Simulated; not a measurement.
## Energy of PtTe2 along a strain of the cell

System: PtTe2 (slab, 3 atoms in the cell).
Method: DFT PBE+D3(BJ), scalar-relativistic, plane waves, PAW, no spin polarisation.

The 6 runs differ only in the geometry, by a strain of the cell at fixed fractional positions. Against run 4, the strain is εxx = η and εyy = η.

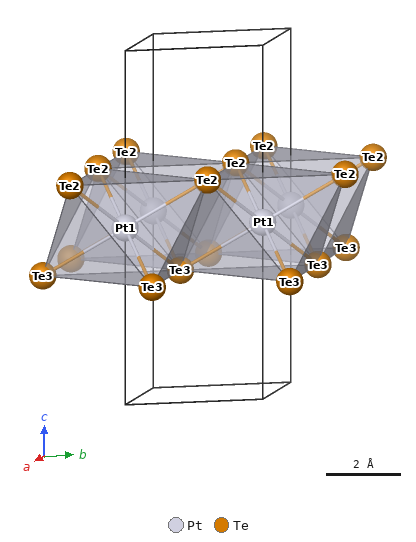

Figure 1. The structure of run 4 (polyhedral view of the cell of the calculation, with the vacuum cut short, seen slightly off an axis; polyhedra are completed across the faces of the cell; atoms are numbered from 1 in the order of the input).

## Input of run 4
```yaml
crystal:
  lattice:
    - [3.973, 0.0, 0.0]
    - [-1.9865, 3.4407189292, 0.0]
    - [0.0, 0.0, 32.0]
  atoms:
    - { symbol: Pt, position: [0.0, 0.0, 0.5] }
    - { symbol: Te, position: [0.3333333333, 0.6666666667, 0.542875] }
    - { symbol: Te, position: [0.6666666667, 0.3333333333, 0.457125] }
  periodic: [true, true, false]
basis:
  ecutwfc: 420
kpoints:
  mp_grid: { grid: [9, 9, 1] }
hamiltonian:
  xc: pbe
  dispersion: d3bj
scf:
  occupations: { method: gaussian, width: 0.02 }
output:
  forces: true
  stress: true
  eigenvalues: true
```

Command:
```bash
dft run input.yaml --threads 1 --pin off --max-ram 3072MiB --backend cpu --events-out ev --progress --plain --runs-dir out
```

Lattice vectors (Å) and fractional positions of run 4:
```
   3.973000    0.000000    0.000000
  -1.986500    3.440719    0.000000
   0.000000    0.000000   32.000000
Pt  0.000000  0.000000  0.500000
Te  0.333333  0.666667  0.542875
Te  0.666667  0.333333  0.457125
```

Run 2 differs from it as follows:
```diff
-    - [3.973, 0.0, 0.0]
-    - [-1.9865, 3.4407189292, 0.0]
+    - [3.814, 0.0, 0.0]
+    - [-1.907, 3.30302089, 0.0]
```

## Results, with one run withheld

```tsv
run	strain parameter η (%)	free energy per atom, from the lowest run given (meV)	gap on the mesh (eV)
1	−5.9904	220.56	0.31
2	−4.0020	?	?
3	−1.9884	29.97	0.66
4	0.0000	0.00	0.77
5	2.0136	4.53	0.80
6	6.0156	95.89	0.70
```

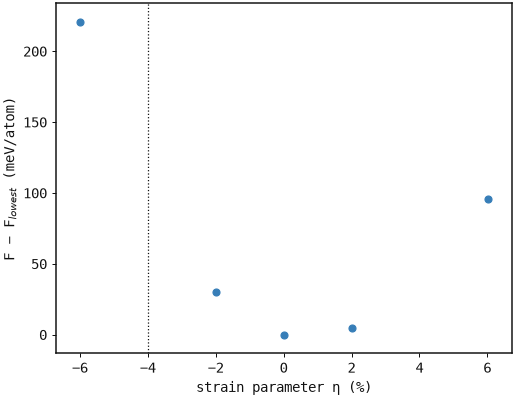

Figure 2. Free energy per atom of the runs given; the dotted line marks run 2.

What should run 2 give?

A cubic polynomial in the coordinate, fitted to the 5 runs given, misses them by at most 0.18 meV per atom. With x = η − 0.0101, it reads F = −0.24108 − 5.8758 x + 4.3985 x² − 0.12571 x³ (meV per atom). At run 2 it gives 102.25 meV per atom, and the run itself gives 101.68. The fit has its minimum at η = 0.6983 %. So low a polynomial doesn't follow these energies more closely. The gap on the mesh lies between 0.31 eV (run 1) and 0.80 eV (run 5); run 2 has 0.50 eV. These are gaps of this functional on this mesh, which can miss the band edges; they aren't the measured gap.

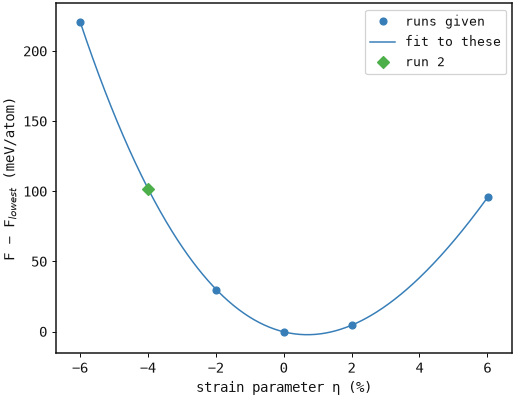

Figure 3. The fit and the withheld run.

## Output, shortened to warnings, some set-up lines, iterations and results (run 2)
```
Basis set: ecut = 420 eV, 7847 PW (Γ), exchange–correlation on 54×54×432 points (8 copies of the dense FFT grid, shifted against one another)
Symmetry: 12 space group operations
k-points: 12 of 81
Initial density: superposition of atomic densities (neutral atoms: chi_scale 0, normalization atom), corrected by the library's trained network
[...]
SCF iter   1: F=—  HF=-26484.728523 eV  |F-HF|=—  |Δ(HF+E_count)|=         —  Δρ=1.99e-3  dr2=1.90e-2  ethr=1.77e-3  ⟨swp⟩=17.6  Hψ=2794  notcnv=0
SCF iter   2: F=—  HF=-26484.724014 eV  |F-HF|=—  |Δ(HF+E_count)|=   4.51e-3  Δρ=1.21e-3  dr2=1.15e-2  ethr=3.79e-5  ⟨swp⟩=5.2  Hψ=1052  notcnv=0  defer=12
SCF iter   3: F=—  HF=-26484.722261 eV  |F-HF|=—  |Δ(HF+E_count)|=   1.75e-3  Δρ=4.81e-4  dr2=5.25e-4  ethr=2.30e-5  ⟨swp⟩=3.5  Hψ=601  notcnv=0  defer=13
SCF iter   4: F=—  HF=-26484.722676 eV  |F-HF|=—  |Δ(HF+E_count)|=   4.15e-4  Δρ=1.08e-4  dr2=3.50e-5  ethr=1.05e-6  ⟨swp⟩=4.3  Hψ=813  notcnv=0  defer=13
SCF iter   5: F=—  HF=-26484.722823 eV  |F-HF|=—  |Δ(HF+E_count)|=   1.47e-4  Δρ=2.28e-5  dr2=1.80e-6  ethr=6.99e-8  ⟨swp⟩=3.4  Hψ=829  notcnv=0  defer=12
SCF iter   6: F=—  HF=-26484.722825 eV  |F-HF|=—  |Δ(HF+E_count)|=   1.58e-6  Δρ=6.77e-6  dr2=2.16e-7  ethr=3.61e-9  ⟨swp⟩=3.4  Hψ=829  notcnv=0  defer=12
SCF iter   7: F=-26484.722825 eV  HF=-26484.722825 eV  |F-HF|=4.38e-8  |Δ(HF+E_count)|=   1.90e-8  Δρ=1.58e-6  dr2=9.48e-9  ethr=2.00e-10  ⟨swp⟩=20.5  Hψ=2123  notcnv=0
SCF 1 converged in 7 iterations: F = -26484.722825 eV  dr2 = 9.48e-9
SCF converged after 7 iterations
Free energy (F): -26484.722825 eV
Harris-Foulkes:  -26484.722825 eV  (|F-HF|=4.38e-8)
Internal energy: -26484.722825 eV  (E = F + TS)
E sigma→0 (E₀):  -26484.722825 eV
Fermi energy:    -4.189765 eV
--- Per-component energies (eV) ---
  E_band       = -1606.248044
  E_kinetic    = 1007.445080
  E_local      = -122955.790398  (includes V_loc(G=0)·N_el)
  E_nonlocal   = -421.434206
  E_hartree    = 61164.902633
  E_xc         = -513.920085
  E_vxc        = -515.871208  (∫ρ·V_xc dr)
  E_paw        = -18779.868721  (= ΣΔE_a)
  E_vpaw       = -1050.402596  (= ΣTr[D̂ρ^β])
  E_aug_tail   = -0.000188  (compensation charges beyond the density's cutoff)
  E_ewald      = 54015.077119
  E_disp       = -1.134060  (pairwise vdW)
  E_smearing   = -0.000000  (= −TS)
  E_closure    = 0.000000  (closes the sum)
  Σ components = -26484.722825   (vs F -26484.722825, Δ=0.00e0)
--- Forces (eV/Å), atoms counted from 1 ---
  atom   1  Pt     0.00000000     0.00000000     0.00000000
  atom   2  Te     0.00000000     0.00000000     1.64446049
  atom   3  Te    -0.00000000    -0.00000000    -1.64446049
  max |Σ_I F_I| component: 5.78e-19 eV/Å
--- 2D stress c σ (N/m, compression-positive) ---
        8.630818       0.000000       0.000000
        0.000000       8.630818       0.000000
        0.000000       0.000000       0.000000
  P = ½ c Tr σ = 8.6308 N/m
  ° read free of the cell's end (the report's vacuum.weakly_bound_levels)
```

Notes: Spin–orbit coupling is left out, which matters for Pt.

Run times: 6 timed runs behind this (PBE+D3(BJ) single point; inputs of 3 atoms) took 8.4 to 10 s of wall time each (median 9 s), on one thread of Arm Neoverse V2. The hosts were shared, so the times are rough. The program was a development build.
